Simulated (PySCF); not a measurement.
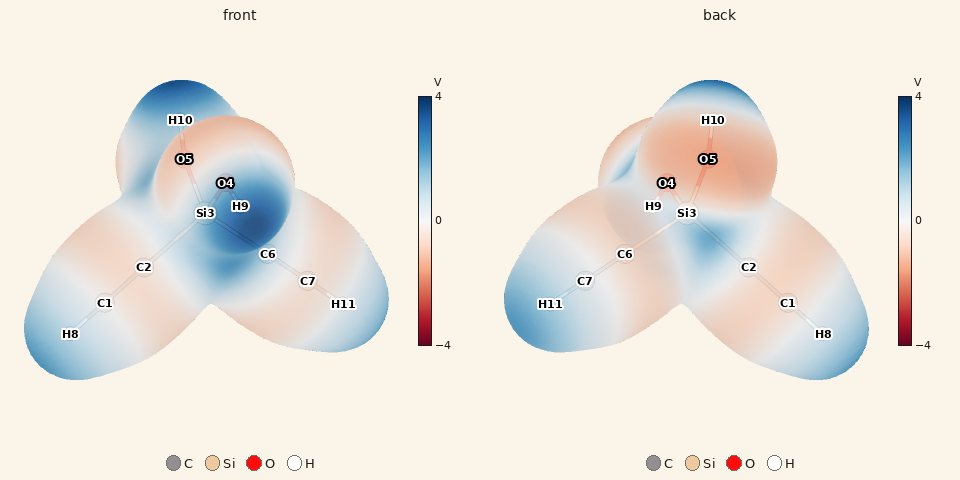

Figure 1: C4H4O2Si. The molecular electrostatic potential painted on the density surface at 0.004 e/bohr³, seen from the front and from behind; red is negative and blue positive.

Geometry: GFN2-xTB.

Method: B3LYP/def2-SVPD, SCF density, gas phase in PySCF.

Input file:

```
{"job": {"kind": "uv", "xc": "B3LYP", "basis": "def2-SVPD", "nstates": 8, "ntriplets": 3}, "charge": 0, "multiplicity": 1}
C     -1.868562    -1.639410    -1.179714
C     -1.201312    -0.779796    -0.671482
Si    -0.155859     0.534513     0.122440
O     -0.700789     0.884891     1.625185
O     -0.227425     1.922899    -0.710845
C      1.594366    -0.080000     0.143649
C      2.722052    -0.492703     0.152821
H     -2.455412    -2.387241    -1.630722
H     -0.744748     0.209952     2.294216
H     -0.669645     2.676325    -0.329883
H      3.712759    -0.846760     0.158373
```

Command:

```sh
OMP_NUM_THREADS=1 python probes_run.py task.json out
```

Q: Where is the surface potential most negative and most positive?

A: The most negative region (about −1.5 V) lies over O5, the most positive (about +3.5 V) over H9 and H10. O5 is a likely acceptor of a hydrogen bond.

Q: How polar is the molecule by this calculation?

A: Its dipole moment is 1.59 D.

The TDDFT B3LYP/def2-SVPD run behind this (11 atoms in its input) needed 51 s of wall time on one thread of AMD EPYC, with a peak memory of 0.82 GiB. The host was shared with other jobs, which can slow a run.
